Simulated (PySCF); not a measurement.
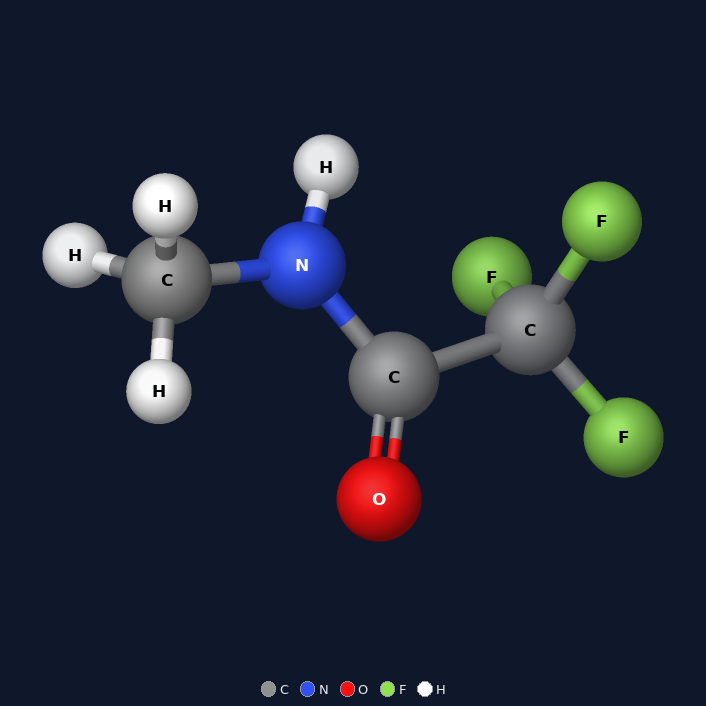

The geometry was computed by an optimisation with GFN2-xTB. No frequency run is at hand to confirm it as a minimum. Level of theory: PBE0/pcSseg-1, gas phase (PySCF 2.14.0).

> What is the LUMO energy (Kohn–Sham orbital)?

−0.25 eV.

> Give the dipole moment at this level.

4.13 D.

> Estimate the HOMO energy (Kohn–Sham orbital).

−8.17 eV.

The PBE0/pcSseg-1 NMR shielding run behind this (12 atoms in its input) took 17 s on one thread (processor not recorded).
